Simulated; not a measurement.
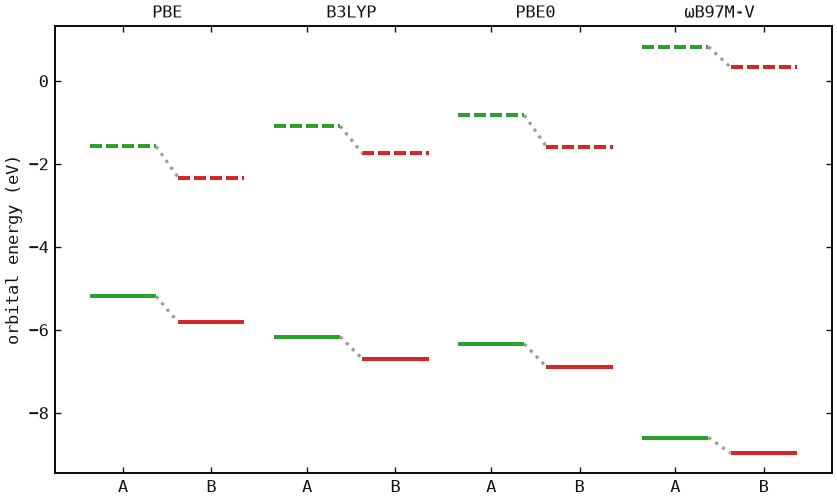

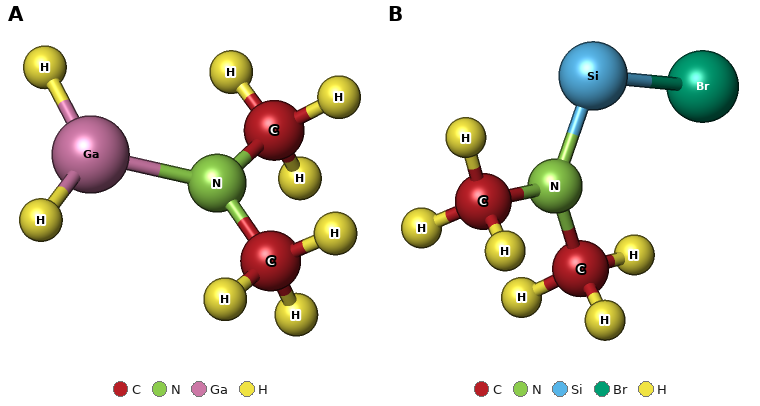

One change: A, C₂H₈GaN (SMILES C[N](C)[GaH2]), becomes B, C₂H₆BrNSi (SMILES CN(C)[Si]Br). GaH₂ on N is replaced by SiBr (bound through Si). HOMO (solid) and LUMO (dashed) computed in def2-TZVPP at PBE0-D4/def2-TZVP geometries, both minima by their frequencies, gas phase. Empty levels above zero depend strongly on the basis.

What does the change do to HOMO and LUMO?

Answer. PBE: the HOMO falls by 0.63 eV, the LUMO falls by 0.75 eV, and the separation goes from 3.61 to 3.49 eV. B3LYP: the HOMO falls by 0.54 eV, the LUMO falls by 0.66 eV, and the separation goes from 5.08 to 4.95 eV. PBE0: the HOMO falls by 0.56 eV, the LUMO falls by 0.76 eV, and the separation goes from 5.51 to 5.31 eV. ωB97M-V: the HOMO falls by 0.38 eV, the LUMO falls by 0.49 eV, and the separation goes from 9.42 to 9.30 eV.

Do the functionals agree on the effect?

Answer. They agree on the direction for both levels; the HOMO shift lies between −0.63 and −0.38 eV and the LUMO shift between −0.76 and −0.49 eV, while the separations themselves differ by up to 5.8 eV between functionals.

Note: one conformer of each flexible molecule.
